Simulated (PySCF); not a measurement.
CH5NO2Si: NMR shielding calculation

System: CH5NO2Si.
Method: GIAO PBE0/pcSseg-1 NMR shielding, non-relativistic, IEF-PCM dimethylsulfoxide (PySCF 2.14.0).

The geometry comes from this level: PBE0-D3(BJ)/def2-SVP. It belongs to a series of runs on one base structure; here: solvent dimethylsulfoxide. Figures and captions count atoms from 1; the log counts them from 0 in places.

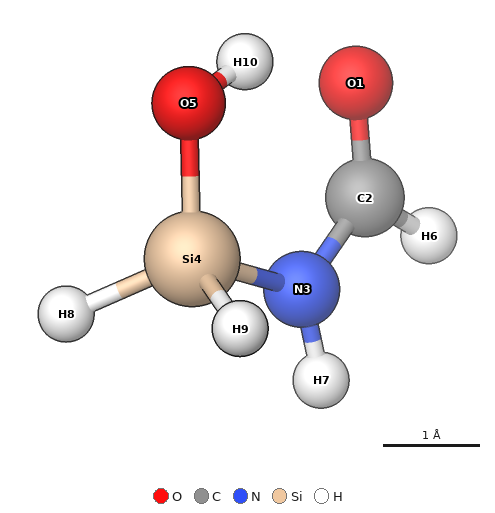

The input geometry (ball-and-stick view, seen at a tilt; atoms are numbered from 1 in the order of the input).

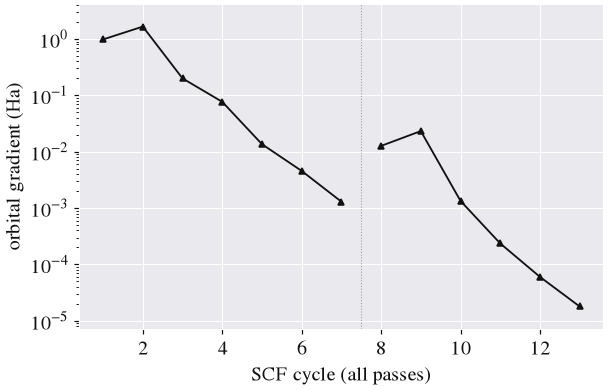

Convergence of the self-consistent field: orbital gradient against the SCF cycle. The dotted line marks the change from a coarse to the final integration grid. The first 7 cycles use a coarse grid, the final grid takes over at cycle 8, and the field converges after 13 cycles in all.

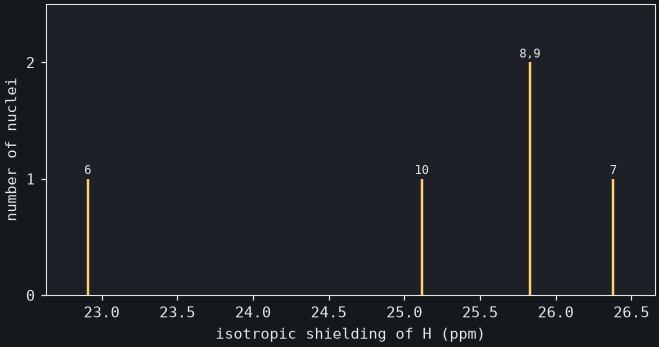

Isotropic shieldings of the hydrogen nuclei in this fixed geometry, labelled by atom number; shielding grows to the right, so chemical shift grows to the left. The least shielded is H6 (22.9 ppm), the most shielded H7 (26.4 ppm).

The input that produced these results follows, with the program's output.

## The input
```
{"job": {"kind": "nmr", "xc": "PBE0", "basis": "pcSseg-1", "solvent": "dimethylsulfoxide", "pop": true}, "charge": 0, "multiplicity": 1}
O      0.970480     0.916906    -1.603179
C      1.274531     0.404869    -0.541322
N      0.399046    -0.077301     0.376301
Si    -1.383292    -0.049368     0.194238
O     -1.688776     0.676813    -1.242793
H      2.343527     0.296620    -0.245020
H      0.829519    -0.467694     1.208500
H     -1.865293    -1.459041     0.257567
H     -1.939992     0.691831     1.362209
H     -0.847612     0.918877    -1.687386
```

The first line tells a small driver script what to run in PySCF; the rest is the geometry in Å.

Launched with:
```bash
OMP_NUM_THREADS=1 python <driver script> task.json out
```

## Output
```
coarse grid: 9048 points
cycle   1  E = -535.2548363769  dE =  6.615e-01  |g| = 9.822e-01  |ddm| = 2.807e+00
cycle   2  E = -534.9155708615  dE =  3.393e-01  |g| = 1.660e+00  |ddm| = 1.751e+00
cycle   3  E = -535.4194679997  dE = -5.039e-01  |g| = 2.000e-01  |ddm| = 1.245e+00
cycle   4  E = -535.4263187189  dE = -6.851e-03  |g| = 7.682e-02  |ddm| = 1.610e-01
cycle   5  E = -535.4273853599  dE = -1.067e-03  |g| = 1.361e-02  |ddm| = 5.104e-02
cycle   6  E = -535.4274189362  dE = -3.358e-05  |g| = 4.562e-03  |ddm| = 1.203e-02
cycle   7  E = -535.4274224043  dE = -3.468e-06  |g| = 1.298e-03  |ddm| = 3.245e-03
final grid: 83408 points
cycle   8  E = -535.4727653447  dE = -1.118e-06  |g| = 1.267e-02  |ddm| = 1.515e-02
cycle   9  E = -535.4726949816  dE =  7.036e-05  |g| = 2.323e-02  |ddm| = 2.107e-02
cycle  10  E = -535.4727941664  dE = -9.918e-05  |g| = 1.339e-03  |ddm| = 1.396e-02
cycle  11  E = -535.4727944670  dE = -3.006e-07  |g| = 2.356e-04  |ddm| = 9.396e-04
cycle  12  E = -535.4727944762  dE = -9.218e-09  |g| = 6.013e-05  |ddm| = 1.647e-04
cycle  13  E = -535.4727944770  dE = -7.332e-10  |g| = 1.792e-05  |ddm| = 5.009e-05
converged SCF energy = -535.4727944770

GIAO shielding tensors (ppm)
atom      isotropic    diamagn.    paramagn.     s11        s22        s33       span
  0 O      -43.086     402.161    -445.247   -287.540   -157.480    315.763    603.303
  1 C        8.143     244.859    -236.716    -74.453      7.705     91.178    165.631
  2 N      129.885     330.407    -200.522     17.222    171.394    201.039    183.816
  3 Si     369.385     879.027    -509.642    324.156    362.777    421.221     97.065
  4 O      313.796     391.942     -78.146    272.276    298.567    370.545     98.269
  5 H       22.908      26.479      -3.571     19.219     23.125     26.380      7.161
  6 H       26.380      32.444      -6.064     23.320     24.796     31.025      7.705
  7 H       25.825      28.767      -2.942     22.952     23.831     30.691      7.739
  8 H       25.834      28.599      -2.765     22.960     23.833     30.709      7.749
  9 H       25.114      31.513      -6.399     11.729     20.917     42.697     30.968
```

## Summary

```csv
quantity,value
outcome,converged
total energy,−535.472794 hartree
HOMO,−8.02 eV
LUMO,0.18 eV
dipole moment,5.39 D
"isotropic shielding, O",−43.1 to 313.8 ppm
"isotropic shielding, C",8.1 ppm
"isotropic shielding, N",129.9 ppm
"isotropic shielding, Si",369.4 ppm
"isotropic shielding, H",22.9 to 26.4 ppm
hardware,"1 CPU thread, shared host"
wall time,14 s
peak memory,0.6 GiB
```

Hardware used: one thread of Arm Neoverse N1. The machine was shared with other jobs.
